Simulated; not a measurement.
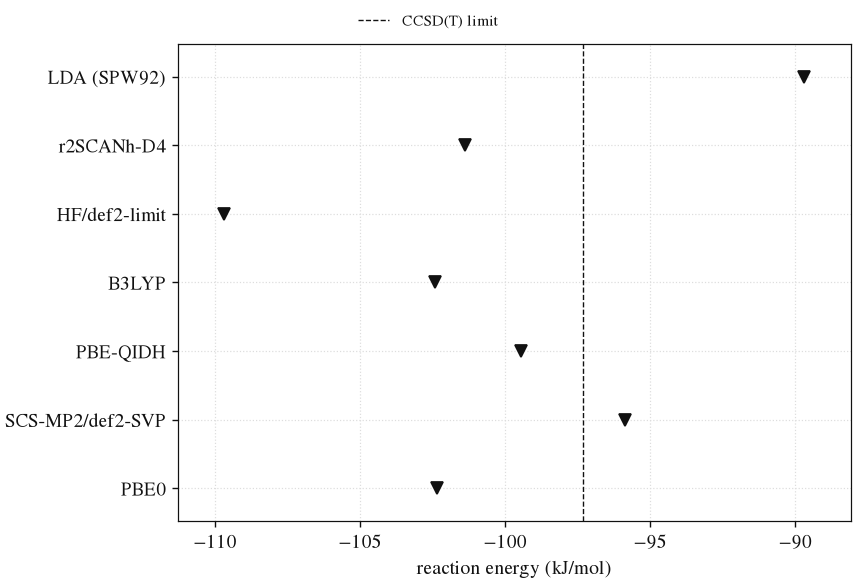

Electronic reaction energy of SnSiNH₅O ([NH2][Sn][O][SiH3]) [singlet] + HCl (Cl) → SnSiH₃OCl ([SiH3][O][Sn][Cl]) [singlet] + NH₃ (N) (SMILES in brackets) at several levels (functionals in def2-TZVPP unless a basis is named), isolated molecules at PBE0-D4 triple-zeta geometries, minima by their frequencies, no zero-point or thermal terms. The line is frozen-core CCSD(T) at the basis limit (MP2 extrapolated from triple and quadruple zeta, plus CCSD(T) less MP2 in a smaller set). PBE-QIDH holds a correlation term that converges slowly with the basis, so part of the distance to the limit is basis error. No dispersion term is added to B3LYP, PBE-QIDH and PBE0. The distance of SCS-MP2/def2-SVP to the limit includes basis error. Core potentials past Kr. The limit lies 5.7 kJ/mol from CCSD(T)/def2-TZVPP, so the line itself is uncertain by a part of that.

> Which level comes closest to the line (CCSD(T) limit), and which misses most?

Closest SCS-MP2/def2-SVP (−95.9 kJ/mol), against −97.3 kJ/mol; farthest HF/def2-limit (−109.7 kJ/mol).

> Give the values.

```
           level  kJ/mol  less CCSD(T) limit
     LDA (SPW92)   −89.7                 7.6
      r2SCANh-D4  −101.4                −4.1
   HF/def2-limit  −109.7               −12.4
           B3LYP  −102.4                −5.1
        PBE-QIDH   −99.5                −2.2
SCS-MP2/def2-SVP   −95.9                 1.5
            PBE0  −102.3                −5.0
   CCSD(T) limit   −97.3                 0.0
```

Note: outer-core shells are correlated without core-valence functions, which makes the correlated values less sure; spin-orbit coupling is left out, and with Sn it can shift these values; one conformer of each flexible molecule.
